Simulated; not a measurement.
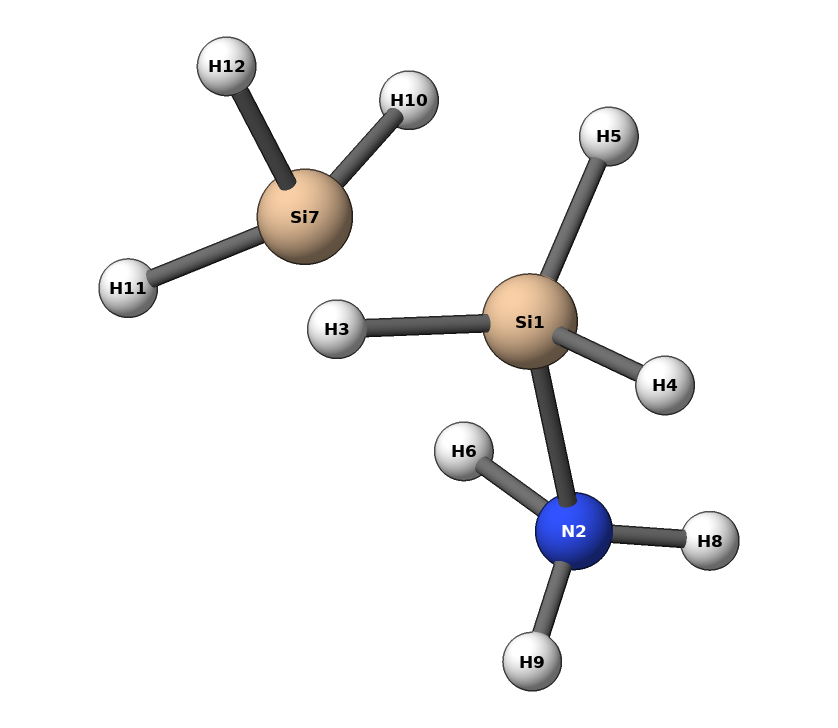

The questions are on Mulliken charges. Geometry: start. Level of theory: RKS PBE0-D4/def2-SVP.

Question: Which atom carries the highest charge (most positive or least negative)?

Answer: Si1 (0.24 e).

Question: And the lowest?

Answer: N2 (−0.27 e).

List the Mulliken charges.

```json
{"atom": "Si1", "value (e)": "0.24"}
{"atom": "N2", "value (e)": "−0.27"}
{"atom": "H3", "value (e)": "0.00"}
{"atom": "H4", "value (e)": "−0.10"}
{"atom": "H5", "value (e)": "0.00"}
{"atom": "H6", "value (e)": "0.17"}
{"atom": "Si7", "value (e)": "−0.16"}
{"atom": "H8", "value (e)": "0.17"}
{"atom": "H9", "value (e)": "0.17"}
{"atom": "H10", "value (e)": "−0.07"}
{"atom": "H11", "value (e)": "−0.08"}
{"atom": "H12", "value (e)": "−0.09"}
```

Mulliken values depend strongly on the basis set and can even reverse the polarity of a bond.

A run of the PBE0-D4/def2-SVP calculation behind this (12 atoms in its input) took 46 s of wall time on 4 threads of Arm Neoverse V2. The host was shared with other jobs. The program was a development build.
